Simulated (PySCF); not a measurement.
# PH2 (SMILES [PH2]): UB3LYP/6-31G(d) (spherical functions)

What is the vertical doublet–quartet gap of PH2 at UB3LYP/6-31G* (spherical functions)? The job is set up through a Python script.

Program for the calculation: PySCF 2.14.0.

4 further runs of the same task are left out: 4 set aside as unsound or not needed. Runs told in other sessions of the task aren't counted.

### Step 1. The structure to begin with

The species is PH2 (3 atoms), meant as a doublet with charge 0. As SMILES, `[PH2]`. Geometry: relaxed at GFN2-xTB.

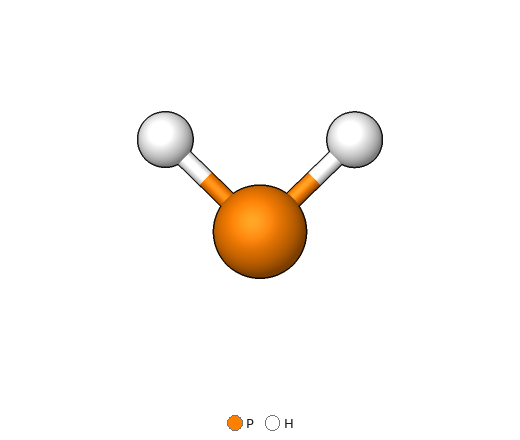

The structure, seen from a chosen angle (phosphorus orange, hydrogen white).

### Step 2. The energy at UB3LYP/6-31G(d) (spherical functions)

File calc.py:

```python
# [PH2]
from pyscf import gto, dft

mol = gto.Mole()
mol.atom = '''
P      0.514470    -0.302750     0.252680
H      0.111510     1.027360     0.172420
H     -0.625980    -0.724620    -0.425100
'''
mol.charge = 0
mol.verbose = 3
mol.spin = 1
mol.basis = '6-31g*'
mol.max_memory = 1860
mol.build()

ks = dft.UKS(mol)
ks.xc = 'b3lyp'
ks.grids.level = 5
ks.conv_tol = 1e-10
ks.kernel()
if not ks.converged:
    ks = ks.newton().run(ks.mo_coeff, ks.mo_occ)

etot = ks.e_tot
print('E = %.10f Eh' % etot)
```

Run with:

```bash
$ OMP_NUM_THREADS=1 python calc.py
```

What it wrote:

```text
converged SCF energy = -342.500521273637  <S^2> = 0.75358236  2S+1 = 2.0035792
E = -342.5005212736 Eh
```

It took 2.7 s on 1 thread of Arm Neoverse V1, shared host; peak memory 0.19 GiB.

### Step 3. The quartet at the same level

File input.py:

```python
from pyscf import gto, dft

mol = gto.M(
    atom='''
P      0.972207    -0.572115     0.477496
H      0.210723     1.941429     0.325827
H     -1.182931    -1.369333    -0.803323
''',
    verbose=3,
    charge=0,
    spin=3,
    max_memory=1860,
    unit='bohr',
    basis='6-31g*',
)

mf = dft.UKS(mol, xc='b3lyp')
mf.grids.level = 5
mf.conv_tol = 1e-10
mf.kernel()
if not mf.converged:
    mf = mf.newton().run(mf.mo_coeff, mf.mo_occ)

e_final = mf.e_tot
print('E(%s) = %.9f' % ('B3LYP', e_final))
```

Run with:

```bash
$ OMP_NUM_THREADS=1 python input.py
```

What it wrote:

```text
WARN: HOMO 0.0033358786860771 >= LUMO -0.315429847035733

WARN: HOMO -0.0790098050309942 >= LUMO -0.238901556979946

WARN: HOMO -0.0659656297458793 >= LUMO -0.214801057213489

WARN: HOMO -0.0672539682685211 >= LUMO -0.214766602632721

WARN: HOMO -0.0674383668783525 >= LUMO -0.214736207059168

WARN: HOMO -0.0674191733742802 >= LUMO -0.21467228433737

WARN: HOMO -0.067417917995672 >= LUMO -0.214667071560008

WARN: HOMO -0.0674184399837605 >= LUMO -0.21466770021616

WARN: HOMO -0.0674183100140142 >= LUMO -0.214667589704945

converged SCF energy = -342.261182759983  <S^2> = 3.7516306  2S+1 = 4.0008152
E(B3LYP) = -342.261182760
```

Wall time 2.5 s (1 thread of Arm Neoverse V1, shared host); peak memory 0.19 GiB.

### Step 4. Results

At UB3LYP/6-31G* (spherical functions):

| quantity | value |
| --- | --- |
| doublet: total energy | -342.50052 Eh |
| doublet: dipole moment | 0.95 D |
| doublet: HOMO energy (highest over α and β) | -6.77 eV |
| doublet: LUMO energy (lowest over α and β) | -3.35 eV |
| doublet: ⟨S²⟩ | 0.754 |
| quartet: total energy | -342.26118 Eh |
| quartet: dipole moment | 0.32 D |
| quartet: HOMO energy (highest over α and β) | -1.83 eV |
| quartet: ⟨S²⟩ | 3.752 |
| vertical energy of the quartet above the doublet | 6.513 eV |

At this shape the quartet lies 6.51 eV (150 kcal/mol) above the doublet.
